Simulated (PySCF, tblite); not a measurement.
# C6H8NPSe: infrared bands, NMR shifts, electronic excitations and core binding energies in gas and solvents, part 2 of 3

tblite 0.8.0 and PySCF 2.14.0. Atoms count from 0. The steps go on from the part before.

### 6 TDDFT and polarisability: wB97X-D/def2-SVPD

Job settings and geometry (Å):

```
{"job": {"kind": "uv", "xc": "wB97X-D", "basis": "def2-SVPD", "ip": true, "dynamic": false}, "charge": 0, "multiplicity": 1}
N      1.617360     2.018618    -0.981903
C      1.801138     1.076123    -0.335177
C      1.976341    -0.107156     0.480928
P      0.387403    -0.962199     0.936453
Se     0.736801    -2.634093     2.134718
C     -0.498387    -1.172684    -0.672660
C     -1.472950    -0.033564    -0.710796
C     -1.573541     0.734902     0.379631
C     -0.701838     0.399323     1.553276
H      2.596952    -0.856246    -0.035354
H      2.479762     0.138693     1.429107
H      0.211033    -1.169950    -1.516939
H     -0.990408    -2.159373    -0.662361
H     -2.074953     0.142188    -1.606620
H     -2.262515     1.582195     0.435088
H     -1.269667     0.019262     2.418198
H     -0.100847     1.254109     1.906020
```

Level: TDDFT wB97X-D/def2-SVPD, vertical, gas phase, core orbitals frozen in the response.

Log:

```text
coarse grid: 69720 points
cycle   1  E = -3030.3401723107  dE =  7.073e-01  |g| = 6.500e-01  |ddm| = 6.759e+00
cycle   2  E = -3030.2224053621  dE =  1.178e-01  |g| = 1.026e+00  |ddm| = 2.380e+00
cycle   3  E = -3030.4679929280  dE = -2.456e-01  |g| = 8.223e-02  |ddm| = 1.376e+00
cycle   4  E = -3030.4693648983  dE = -1.372e-03  |g| = 5.393e-02  |ddm| = 2.572e-01
cycle   5  E = -3030.4700809063  dE = -7.160e-04  |g| = 1.186e-02  |ddm| = 1.105e-01
cycle   6  E = -3030.4701125360  dE = -3.163e-05  |g| = 2.420e-03  |ddm| = 3.779e-02
cycle   7  E = -3030.4701145002  dE = -1.964e-06  |g| = 9.611e-04  |ddm| = 1.003e-02
final grid: 146216 points
cycle   8  E = -3030.4693846098  dE = -2.746e-06  |g| = 7.705e-04  |ddm| = 2.364e-02
cycle   9  E = -3030.4693847019  dE = -9.211e-08  |g| = 6.547e-04  |ddm| = 4.159e-03
cycle  10  E = -3030.4693848112  dE = -1.093e-07  |g| = 1.211e-04  |ddm| = 1.456e-03
cycle  11  E = -3030.4693848154  dE = -4.175e-09  |g| = 9.085e-05  |ddm| = 4.882e-04
cycle  12  E = -3030.4693848173  dE = -1.941e-09  |g| = 2.382e-05  |ddm| = 1.798e-04
cycle  13  E = -3030.4693848175  dE = -1.564e-10  |g| = 8.355e-06  |ddm| = 6.270e-05
converged SCF energy = -3030.4693848175

Static polarisability (au): isotropic 124.278, principal 108.721 109.385 154.729

Singlet excitations
state   eV       nm        f      main configurations
  1   5.0114    247.4   0.00389   H->L 0.81, H->L+2 0.09
  2   5.1013    243.0   0.01679   H-1->L 0.68, H-1->L+2 0.15, H-1->L+3 0.09
  3   5.5286    224.3   0.00310   H->L+3 0.47, H->L+2 0.29, H->L 0.08
  4   5.6869    218.0   0.01132   H-1->L+3 0.29, H-1->L+2 0.16, H-1->L 0.15
  5   5.8178    213.1   0.00043   H-1->L+1 0.29, H-1->L+4 0.27, H-1->L+6 0.20
  6   6.0708    204.2   0.10497   H->L+1 0.62, H-1->L+2 0.21
  7   6.1671    201.0   0.08320   H->L+2 0.46, H->L+3 0.24, H->L+7 0.13
  8   6.1977    200.0   0.08537   H-1->L+2 0.36, H-1->L+3 0.24, H->L+1 0.13
  9   6.4760    191.5   0.00052   H-1->L+1 0.66, H-1->L+4 0.20
 10   6.6021    187.8   0.24468   H->L+4 0.31, H->L+6 0.29, H-1->L+3 0.11

Triplet excitations (Tamm-Dancoff, eV): 4.3774 4.5457 4.5595 5.2106
Vertical ionisation energy (delta-SCF) = 8.4142 eV
```

Run time: 4.3 min. Hardware: 1 thread of Arm Neoverse V2, shared host; peak memory 1.2 GiB.

The orbitals next to the gap, with their largest atomic shares:

| orbital | eV | atoms |
| --- | --- | --- |
| HOMO−3 | -11.55 | Se4 35 %, N0 19 %, P3 17 % |
| HOMO−2 | -9.75 | C7 32 %, C6 32 %, C5 8 % |
| HOMO−1 | -8.32 | Se4 76 %, P3 14 %, C2 4 % |
| HOMO | -8.27 | Se4 76 %, P3 14 % |
| LUMO | 1.16 | Se4 29 %, N0 18 %, C1 15 % |
| LUMO+1 | 1.40 | C6 31 %, C7 31 %, C8 7 % |
| LUMO+2 | 1.74 | Se4 33 %, P3 10 %, C1 8 % |

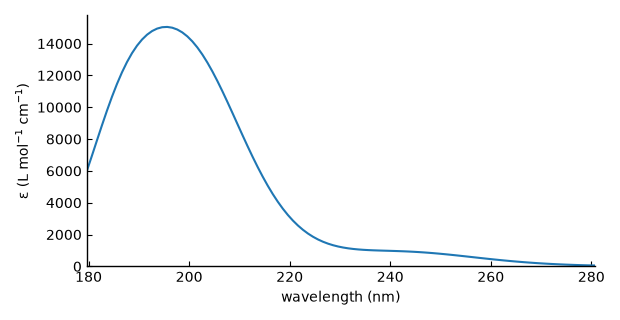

Absorption spectrum: each of the 10 states is a Gaussian band of 0.4 eV half-width at 1/e. Beyond the last state computed it falls off for lack of states.

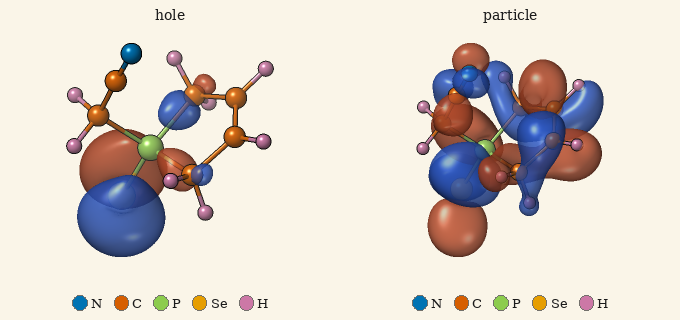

Leading natural transition orbitals of singlet state 10: the electron leaves the hole (left) for the particle orbital (right).

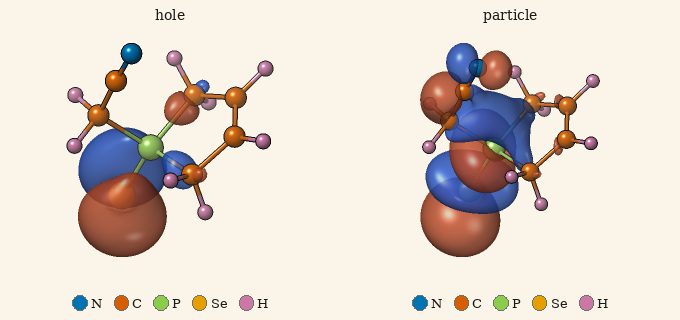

Leading natural transition orbitals of singlet state 1: the electron leaves the hole (left) for the particle orbital (right).

Ground-state properties from the same run:

| property | computed |
| --- | --- |
| dipole moment (D) | 1.51 |
| polarisability (Å³) | 18.42 |
| HOMO–LUMO gap (eV) | 9.43 |
| −ε(HOMO) (eV) | 8.27 |

### 7 Shielding tensors: KT2/pcSseg-1

The job, as its differences from that of step 6:

```diff
@@ -1,2 +1,2 @@
-{"job": {"kind": "uv", "xc": "wB97X-D", "basis": "def2-SVPD", "ip": true, "dynamic": false}, "charge": 0, "multiplicity": 1}
+{"job": {"kind": "nmr", "xc": "KT2", "basis": "pcSseg-1", "pop": false}, "charge": 0, "multiplicity": 1}
 N      1.617360     2.018618    -0.981903
```

Method: GIAO KT2/pcSseg-1 NMR shielding, non-relativistic, gas phase.

Log:

```text
coarse grid: 69720 points
cycle   1  E = -3047.9789392586  dE =  1.833e-01  |g| = 7.313e-01  |ddm| = 4.163e+00
cycle   2  E = -3047.5676673014  dE =  4.113e-01  |g| = 1.409e+00  |ddm| = 2.609e+00
cycle   3  E = -3048.0227453298  dE = -4.551e-01  |g| = 5.281e-01  |ddm| = 2.060e+00
cycle   4  E = -3048.0837846558  dE = -6.104e-02  |g| = 1.498e-01  |ddm| = 4.740e-01
cycle   5  E = -3048.0887343653  dE = -4.950e-03  |g| = 3.915e-02  |ddm| = 1.654e-01
cycle   6  E = -3048.0890403283  dE = -3.060e-04  |g| = 1.744e-02  |ddm| = 6.624e-02
cycle   7  E = -3048.0891199167  dE = -7.959e-05  |g| = 6.441e-03  |ddm| = 3.959e-02
cycle   8  E = -3048.0891325804  dE = -1.266e-05  |g| = 1.640e-03  |ddm| = 1.458e-02
cycle   9  E = -3048.0891330594  dE = -4.790e-07  |g| = 3.474e-04  |ddm| = 2.038e-03
final grid: 146216 points
cycle  10  E = -3048.0890605732  dE = -1.337e-07  |g| = 6.109e-04  |ddm| = 5.692e-03
cycle  11  E = -3048.0890601713  dE =  4.019e-07  |g| = 1.350e-03  |ddm| = 2.591e-03
cycle  12  E = -3048.0890606493  dE = -4.781e-07  |g| = 3.498e-04  |ddm| = 1.994e-03
cycle  13  E = -3048.0890606770  dE = -2.768e-08  |g| = 7.425e-05  |ddm| = 3.600e-04
cycle  14  E = -3048.0890606782  dE = -1.220e-09  |g| = 1.681e-05  |ddm| = 9.372e-05
cycle  15  E = -3048.0890606783  dE = -9.459e-11  |g| = 4.894e-06  |ddm| = 3.694e-05
converged SCF energy = -3048.0890606783

GIAO shielding tensors (ppm)
atom      isotropic    diamagn.    paramagn.     s11        s22        s33       span
  0 N      -23.587     340.927    -364.514   -181.725   -176.866    287.829    469.554
  1 C       76.648     262.107    -185.459    -28.189    -26.311    284.444    312.633
  2 C      152.230     257.963    -105.733    133.985    142.350    180.355     46.370
  3 P      288.042     966.526    -678.483    189.193    235.373    439.561    250.368
  4 Se    2003.203    3003.016    -999.813   1894.623   1920.142   2194.845    300.222
  5 C      136.846     256.618    -119.772    110.232    134.328    165.977     55.745
  6 C       54.830     255.726    -200.896    -39.079     68.719    134.850    173.929
  7 C       54.734     255.815    -201.081    -39.163     68.780    134.585    173.748
  8 C      137.269     257.540    -120.271    111.209    134.708    165.890     54.681
  9 H       28.479      29.114      -0.635     24.313     28.938     32.187      7.874
 10 H       28.465      28.585      -0.120     24.221     29.022     32.151      7.930
 11 H       28.128      32.399      -4.272     25.170     26.869     32.344      7.174
 12 H       28.390      30.371      -1.981     24.260     28.144     32.766      8.506
 13 H       25.218      30.963      -5.745     22.997     24.928     27.729      4.732
 14 H       25.220      30.789      -5.569     22.986     24.937     27.736      4.750
 15 H       28.411      30.152      -1.741     24.300     28.091     32.843      8.543
 16 H       28.109      32.020      -3.911     25.111     26.886     32.330      7.218
```

Run time: 57 s. Hardware: 1 thread of Arm Neoverse V2, shared host; peak memory 0.94 GiB.

Key values: δ C6 128.4, C1 106.6, C5 46.2, C2 31.0, H13 5.96, H11 3.06 ppm (means over like atoms).

### 8 X-ray photoelectron lines: SCAN, X2C

The job, as its differences from that of step 7:

```diff
@@ -1,2 +1,2 @@
-{"job": {"kind": "nmr", "xc": "KT2", "basis": "pcSseg-1", "pop": false}, "charge": 0, "multiplicity": 1}
+{"job": {"kind": "xps"}, "charge": 0, "multiplicity": 1}
 N      1.617360     2.018618    -0.981903
```

Method: delta-SCF UKS SCAN, pcX-2 on the ionised atom, pcseg-1 elsewhere, spin-free X2C.

Log:

```text
ground state, core basis on atom 0 (N), 214 functions
  cycle   1  E = -3053.56351788  |g| = 6.33e-01
  cycle   2  E = -3053.19248141  |g| = 1.36e+00
  cycle   3  E = -3053.64394073  |g| = 3.74e-01
  cycle   4  E = -3053.67723524  |g| = 7.21e-02
  cycle   5  E = -3053.67795678  |g| = 4.51e-02
  cycle   6  E = -3053.67850709  |g| = 1.40e-02
  cycle   7  E = -3053.67855517  |g| = 4.72e-03
  cycle   8  E = -3053.67856191  |g| = 1.43e-03
  cycle   9  E = -3053.67856689  |g| = 3.42e-04
  E(ground) = -3053.72532383 Eh
hole in N 1s of atom 0
  cycle   1  E = -3038.07627413  |g| = 1.84e+00
  cycle   2  E = -3032.98970326  |g| = 2.83e+00
  cycle   3  E = -3036.52033590  |g| = 1.66e+00
  cycle   4  E = -3038.73847359  |g| = 2.87e-01
  cycle   5  E = -3038.60674555  |g| = 5.02e-01
  cycle   6  E = -3038.78326474  |g| = 1.22e-01
  cycle   7  E = -3038.79250308  |g| = 6.50e-02
  cycle   8  E = -3038.79473557  |g| = 2.21e-02
  cycle   9  E = -3038.79505257  |g| = 5.20e-03
  cycle  10  E = -3038.79508519  |g| = 3.72e-03
  cycle  11  E = -3038.79509945  |g| = 2.38e-03
  cycle  12  E = -3038.79510367  |g| = 1.19e-03
  cycle  13  E = -3038.79510675  |g| = 6.01e-04
  cycle  14  E = -3038.79510689  |g| = 2.69e-04
  E(ion) = -3038.84189485 Eh   <S^2> = 0.8148   hole on atom = 1.000   binding energy = 404.999 eV
ground state, core basis on atom 1 (C), 214 functions
  cycle   1  E = -3053.66881371  |g| = 5.79e-02
  cycle   2  E = -3053.66851479  |g| = 4.10e-02
  cycle   3  E = -3053.66800317  |g| = 6.25e-02
  cycle   4  E = -3053.66887015  |g| = 8.72e-03
  cycle   5  E = -3053.66888984  |g| = 1.48e-03
  cycle   6  E = -3053.66889120  |g| = 4.03e-04
  E(ground) = -3053.71907969 Eh
hole in C 1s of atom 1
  cycle   1  E = -3042.36861118  |g| = 1.51e+00
  cycle   2  E = -3036.33375309  |g| = 2.91e+00
  cycle   3  E = -3037.93757967  |g| = 1.98e+00
  cycle   4  E = -3042.56036047  |g| = 9.06e-01
  cycle   5  E = -3038.90551036  |g| = 1.87e+00
  cycle   6  E = -3042.78913410  |g| = 4.62e-01
  cycle   7  E = -3042.36799952  |g| = 8.22e-01
  cycle   8  E = -3042.25331176  |g| = 9.37e-01
  cycle   9  E = -3042.54842380  |g| = 7.10e-01
  cycle  10  E = -3042.57349180  |g| = 6.89e-01
  cycle  11  E = -3042.62122698  |g| = 6.55e-01
  cycle  12  E = -3042.83823344  |g| = 3.47e-01
  cycle  13  E = -3042.92083178  |g| = 9.41e-02
  cycle  14  E = -3042.92522553  |g| = 4.94e-02
  cycle  15  E = -3042.92650992  |g| = 2.94e-02
  cycle  16  E = -3042.92700295  |g| = 1.93e-02
  cycle  17  E = -3042.92717489  |g| = 1.50e-02
  cycle  18  E = -3042.92740274  |g| = 4.45e-03
  cycle  19  E = -3042.92741545  |g| = 2.27e-03
  cycle  20  E = -3042.92742391  |g| = 1.11e-03
  cycle  21  E = -3042.92742519  |g| = 6.41e-04
  cycle  22  E = -3042.92742564  |g| = 4.17e-04
  E(ion) = -3042.97619956 Eh   <S^2> = 0.8205   hole on atom = 1.000   binding energy = 292.329 eV
ground state, core basis on atom 2 (C), 214 functions
  cycle   1  E = -3053.66484928  |g| = 6.15e-02
  cycle   2  E = -3053.66395659  |g| = 6.80e-02
  cycle   3  E = -3053.66417880  |g| = 6.00e-02
  cycle   4  E = -3053.66498537  |g| = 1.09e-02
  cycle   5  E = -3053.66501123  |g| = 9.22e-04
  cycle   6  E = -3053.66501020  |g| = 1.87e-04
  E(ground) = -3053.71339872 Eh
hole in C 1s of atom 2
  cycle   1  E = -3042.34304617  |g| = 1.52e+00
  cycle   2  E = -3035.87984430  |g| = 3.55e+00
  cycle   3  E = -3042.54329638  |g| = 7.98e-01
  cycle   4  E = -3042.53906306  |g| = 8.68e-01
  cycle   5  E = -3042.88460352  |g| = 2.71e-01
  cycle   6  E = -3042.92136878  |g| = 7.92e-02
  cycle   7  E = -3042.92281480  |g| = 6.07e-02
  cycle   8  E = -3042.92512565  |g| = 1.06e-02
  cycle   9  E = -3042.92518362  |g| = 4.67e-03
  cycle  10  E = -3042.92519885  |g| = 2.37e-03
  cycle  11  E = -3042.92520744  |g| = 1.05e-03
  cycle  12  E = -3042.92521174  |g| = 6.18e-04
  cycle  13  E = -3042.92521311  |g| = 3.81e-04
  E(ion) = -3042.97247606 Eh   <S^2> = 0.7715   hole on atom = 1.000   binding energy = 292.275 eV
ground state, core basis on atom 3 (P), 225 functions
  cycle   1  E = -3053.79007433  |g| = 3.39e-01
  cycle   2  E = -3053.79009093  |g| = 2.58e-02
  cycle   3  E = -3053.78993788  |g| = 3.24e-02
  cycle   4  E = -3053.79021421  |g| = 8.68e-03
  cycle   5  E = -3053.79023319  |g| = 5.14e-03
  cycle   6  E = -3053.79024374  |g| = 1.58e-03
  cycle   7  E = -3053.79024088  |g| = 2.04e-04
  E(ground) = -3053.80671224 Eh
hole in P 1s of atom 3
  cycle   1  E = -2973.54095358  |g| = 4.73e+00
  cycle   2  E = -2971.62825886  |g| = 3.03e+00
  cycle   3  E = -2971.61353284  |g| = 2.13e+00
  cycle   4  E = -2974.42589436  |g| = 7.47e-01
  cycle   5  E = -2974.27335549  |g| = 9.40e-01
  cycle   6  E = -2974.70204985  |g| = 1.12e-01
  cycle   7  E = -2974.70440040  |g| = 8.16e-02
  cycle   8  E = -2974.70883812  |g| = 1.72e-02
  cycle   9  E = -2974.70902124  |g| = 4.78e-03
  cycle  10  E = -2974.70903312  |g| = 1.64e-03
  cycle  11  E = -2974.70903172  |g| = 1.12e-03
  cycle  12  E = -2974.70903138  |g| = 4.38e-04
  E(ion) = -2974.72685966 Eh   <S^2> = 0.7525   hole on atom = 1.000   binding energy = 2151.872 eV
hole in P 2p of atom 3
  cycle   1  E = -3048.28232450  |g| = 1.41e+00
  cycle   2  E = -3046.47433974  |g| = 2.23e+00
  cycle   3  E = -3048.23063741  |g| = 8.46e-01
  cycle   4  E = -3048.61927370  |g| = 3.86e-01
  cycle   5  E = -3048.64153098  |g| = 3.26e-01
  cycle   6  E = -3048.69004014  |g| = 7.73e-02
  cycle   7  E = -3048.69346115  |g| = 2.43e-02
  cycle   8  E = -3048.69383270  |g| = 6.49e-03
  cycle   9  E = -3048.69385782  |g| = 2.42e-03
  cycle  10  E = -3048.69386164  |g| = 1.26e-03
  cycle  11  E = -3048.69386286  |g| = 8.91e-04
  cycle  12  E = -3048.69386433  |g| = 5.32e-04
  cycle  13  E = -3048.69386309  |g| = 1.88e-04
  E(ion) = -3048.72142195 Eh   <S^2> = 0.7553   hole on atom = 1.002   binding energy = 138.378 eV
  2p3/2 = 138.057 eV   2p1/2 = 138.945 eV
ground state, core basis on atom 5 (C), 214 functions
  cycle   1  E = -3053.66397893  |g| = 7.40e-02
  cycle   2  E = -3053.66294153  |g| = 7.56e-02
  cycle   3  E = -3053.66413803  |g| = 3.97e-02
  cycle   4  E = -3053.66444594  |g| = 2.55e-02
  cycle   5  E = -3053.66459628  |g| = 6.02e-03
  cycle   6  E = -3053.66460565  |g| = 1.04e-03
  cycle   7  E = -3053.66460411  |g| = 2.22e-04
  E(ground) = -3053.71319947 Eh
hole in C 1s of atom 5
  cycle   1  E = -3042.37792751  |g| = 1.52e+00
  cycle   2  E = -3038.89148847  |g| = 2.80e+00
  cycle   3  E = -3042.61955909  |g| = 6.88e-01
  cycle   4  E = -3042.63142555  |g| = 7.24e-01
  cycle   5  E = -3042.93868647  |g| = 2.17e-01
  cycle   6  E = -3042.95199334  |g| = 1.63e-01
  cycle   7  E = -3042.96363218  |g| = 5.04e-02
  cycle   8  E = -3042.96476419  |g| = 2.13e-02
  cycle   9  E = -3042.96497736  |g| = 7.53e-03
  cycle  10  E = -3042.96501416  |g| = 2.49e-03
  cycle  11  E = -3042.96502151  |g| = 1.34e-03
  cycle  12  E = -3042.96502352  |g| = 8.04e-04
  cycle  13  E = -3042.96502959  |g| = 5.76e-04
  cycle  14  E = -3042.96502925  |g| = 4.38e-04
  E(ion) = -3043.01283130 Eh   <S^2> = 0.7727   hole on atom = 1.000   binding energy = 291.172 eV
ground state, core basis on atom 6 (C), 214 functions
  cycle   1  E = -3053.66637882  |g| = 5.89e-02
  cycle   2  E = -3053.66615660  |g| = 3.58e-02
  cycle   3  E = -3053.66605460  |g| = 4.00e-02
  cycle   4  E = -3053.66645739  |g| = 9.85e-03
  cycle   5  E = -3053.66648625  |g| = 2.26e-03
  cycle   6  E = -3053.66648557  |g| = 4.16e-04
  E(ground) = -3053.71487478 Eh
hole in C 1s of atom 6
  cycle   1  E = -3042.38940387  |g| = 1.52e+00
  cycle   2  E = -3037.38246540  |g| = 2.93e+00
  cycle   3  E = -3042.39457783  |g| = 8.79e-01
  cycle   4  E = -3041.68193847  |g| = 1.07e+00
  cycle   5  E = -3042.87322161  |g| = 3.83e-01
  cycle   6  E = -3042.93769528  |g| = 2.31e-01
  cycle   7  E = -3042.96685382  |g| = 1.34e-01
  cycle   8  E = -3042.97236445  |g| = 9.94e-02
  cycle   9  E = -3042.97767302  |g| = 2.31e-02
  cycle  10  E = -3042.97795245  |g| = 7.37e-03
  cycle  11  E = -3042.97799250  |g| = 3.11e-03
  cycle  12  E = -3042.97800921  |g| = 2.21e-03
  cycle  13  E = -3042.97801739  |g| = 1.61e-03
  cycle  14  E = -3042.97802311  |g| = 9.94e-04
  cycle  15  E = -3042.97802282  |g| = 3.91e-04
  E(ion) = -3043.02556949 Eh   <S^2> = 0.7991   hole on atom = 1.000   binding energy = 290.871 eV
```

Wall time 2.6 min (1 thread of Arm Neoverse V2, shared host); peak memory 0.61 GiB.

The holes in one table. −ε is the ground-state orbital energy:

| hole | stands for | environment | ΔSCF (eV; 2p as the shell's mean) | −ε (eV) | ⟨S²⟩ |
| --- | --- | --- | --- | --- | --- |
| N1s on N0 | N0 | nitrile nitrogen | 405.00 | 386.4 | 0.815 |
| C1s on C1 | C1 | nitrile carbon | 292.33 | 275.1 | 0.820 |
| C1s on C2 | C2 | sp3 CH2 bonded to P, α to a nitrile | 292.28 | 275.7 | 0.771 |
| P1s on P3 | P3 | phosphorus bonded to 3 C, Se, in a 5-membered ring | 2151.87 | 2095.2 | 0.752 |
| P2p on P3 | P3 | phosphorus bonded to 3 C, Se, in a 5-membered ring | 138.35 | 128.0 | 0.755 |
| C1s on C5 | C5, C8 | allylic sp3 CH2 bonded to P | 291.17 | 274.8 | 0.773 |
| C1s on C6 | C6, C7 | alkene CH | 290.87 | 274.5 | 0.799 |

Each hole run stands for the others of its class of like atoms.

With the spin-orbit splitting: P3 2p3/2 138.06, 2p1/2 138.95 eV. The table gives each 2p level as the mean over the whole 2p shell (two parts 2p3/2, one part 2p1/2), which differs a little from the single hole in the log.

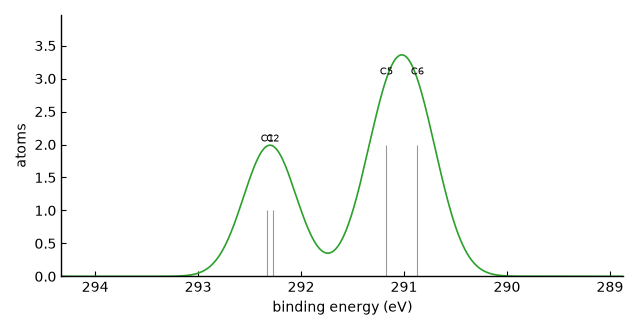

The C1s photoelectron lines, weighted by the number of atoms. Lines are broadened to a width of 0.60 eV (Gaussian).

### 9 NMR shieldings: PBE0/pcSseg-1 in chloroform

The job, as its differences from that of step 8:

```diff
@@ -1,2 +1,2 @@
-{"job": {"kind": "xps"}, "charge": 0, "multiplicity": 1}
+{"job": {"kind": "nmr", "xc": "PBE0", "basis": "pcSseg-1", "solvent": "chloroform", "pop": true}, "charge": 0, "multiplicity": 1}
 N      1.617360     2.018618    -0.981903
```

With the program's defaults for keys left out, this is: GIAO PBE0/pcSseg-1 NMR shielding, non-relativistic, IEF-PCM chloroform.

Log:

```text
coarse grid: 69720 points
cycle   1  E = -3029.9832072254  dE =  3.249e-01  |g| = 7.996e-01  |ddm| = 4.124e+00
cycle   2  E = -3029.8517940315  dE =  1.314e-01  |g| = 9.674e-01  |ddm| = 1.536e+00
cycle   3  E = -3030.0268685271  dE = -1.751e-01  |g| = 4.223e-01  |ddm| = 1.134e+00
cycle   4  E = -3030.0627322355  dE = -3.586e-02  |g| = 7.100e-02  |ddm| = 2.828e-01
cycle   5  E = -3030.0638206907  dE = -1.088e-03  |g| = 2.300e-02  |ddm| = 8.939e-02
cycle   6  E = -3030.0639376083  dE = -1.169e-04  |g| = 5.011e-03  |ddm| = 2.868e-02
cycle   7  E = -3030.0639426065  dE = -4.998e-06  |g| = 1.505e-03  |ddm| = 8.781e-03
final grid: 146216 points
cycle   8  E = -3030.0638890773  dE =  5.677e-07  |g| = 2.306e-03  |ddm| = 7.460e-03
cycle   9  E = -3030.0638871765  dE =  1.901e-06  |g| = 3.653e-03  |ddm| = 8.087e-03
cycle  10  E = -3030.0638904341  dE = -3.258e-06  |g| = 4.770e-04  |ddm| = 4.784e-03
cycle  11  E = -3030.0638904831  dE = -4.904e-08  |g| = 7.974e-05  |ddm| = 3.532e-04
cycle  12  E = -3030.0638904844  dE = -1.323e-09  |g| = 1.482e-05  |ddm| = 7.570e-05
cycle  13  E = -3030.0638904845  dE = -4.411e-11  |g| = 2.681e-06  |ddm| = 2.262e-05
converged SCF energy = -3030.0638904845

GIAO shielding tensors (ppm)
atom      isotropic    diamagn.    paramagn.     s11        s22        s33       span
  0 N      -29.721     341.150    -370.871   -195.295   -192.950    299.082    494.377
  1 C       61.852     261.745    -199.893    -52.368    -50.240    288.165    340.533
  2 C      156.634     255.790     -99.156    138.270    149.004    182.629     44.359
  3 P      259.928     964.373    -704.444    172.311    223.107    384.367    212.056
  4 Se    2131.540    2999.829    -868.289   2002.244   2101.358   2291.017    288.772
  5 C      139.475     254.948    -115.472    113.623    135.960    168.843     55.220
  6 C       46.275     255.852    -209.577    -62.723     63.137    138.411    201.134
  7 C       46.229     256.029    -209.800    -62.768     63.280    138.176    200.944
  8 C      139.852     255.887    -116.035    114.517    136.305    168.734     54.216
  9 H       28.360      28.075       0.285     23.668     28.446     32.964      9.296
 10 H       28.350      27.606       0.744     23.586     28.536     32.929      9.342
 11 H       28.103      31.724      -3.621     24.841     26.605     32.864      8.023
 12 H       28.330      29.993      -1.663     23.663     28.008     33.319      9.656
 13 H       25.053      30.780      -5.726     22.834     24.895     27.431      4.597
 14 H       25.058      30.629      -5.571     22.827     24.909     27.438      4.611
 15 H       28.339      29.795      -1.456     23.689     27.945     33.383      9.693
 16 H       28.103      31.406      -3.303     24.819     26.629     32.859      8.040
```

It took 51 s on 1 thread of Arm Neoverse V2, shared host; peak memory 1.4 GiB.

In short: δ C6 138.9, C1 123.3, C5 45.5, C2 28.5, H13 6.19, H11 3.14 ppm (means over like atoms).

(Continued in part 3 of 3.)
